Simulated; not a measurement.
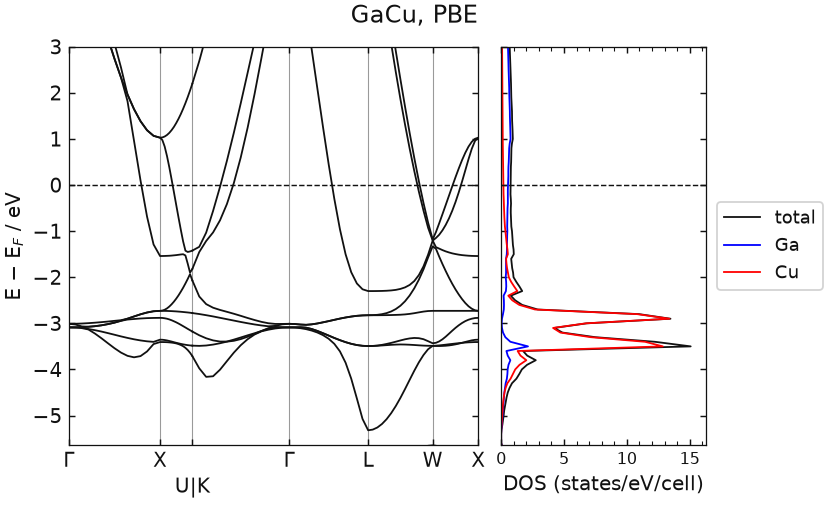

Band structure and density of states. Energies are counted from the Fermi level. The partial curves are projected on Löwdin-orthogonalised atomic shells.

The material is GaCu, space group Fm-3m, 2 atoms in the cell.

DFT PBE, scalar-relativistic, plane waves, PAW, no spin polarisation, 18×18×18 k mesh, 420 eV cutoff.

**Metal, semiconductor or insulator?**

A metal: 3 bands cross the Fermi level along this path.

**On which lines of the path do bands cross the Fermi level?**

Bands cross the Fermi level on every line of the path.

**What is the density of states at the Fermi level?**

The density of states at the Fermi level is about 0.76 per eV and cell (mean within 0.25 eV), or 0.38 per atom.

The structure is an invented one, so it need not be a known or stable phase.

Time and hardware: the PBE single point behind this (2 atoms in its input) took 32 s of wall time on one thread of Arm Neoverse V1, with a peak memory of 0.42 GiB. The host was shared, and the program was a development build.
